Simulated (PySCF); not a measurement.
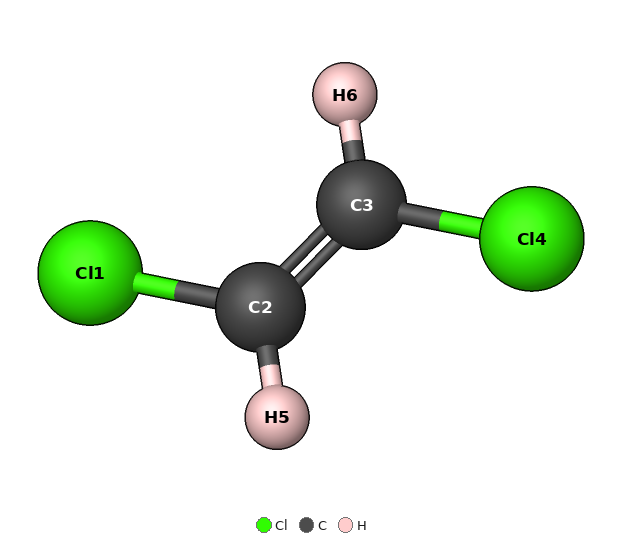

Computed geometry: GFN2-xTB optimisation. No frequency run is at hand to confirm it as a minimum. Method: B3LYP/pcJ-1 indirect spin-spin coupling, non-relativistic, gas phase (PySCF 2.14.0). Isotopes: 13C, 1H.

Give the spin–spin coupling constants of these pairs, with the number of bonds between them: C2/H5, C2/C3, C2/H6, H5/H6.

```csv
pair,bonds apart,J (Hz)
"C2, H5",1,206.4
"C2, C3",1,105.1
"C2, H6",2,1.2
"H5, H6",3,13.3
```

The B3LYP/pcJ-1 indirect spin-spin coupling run behind this (6 atoms in its input) took 7.2 s of wall time on one thread (processor not recorded).
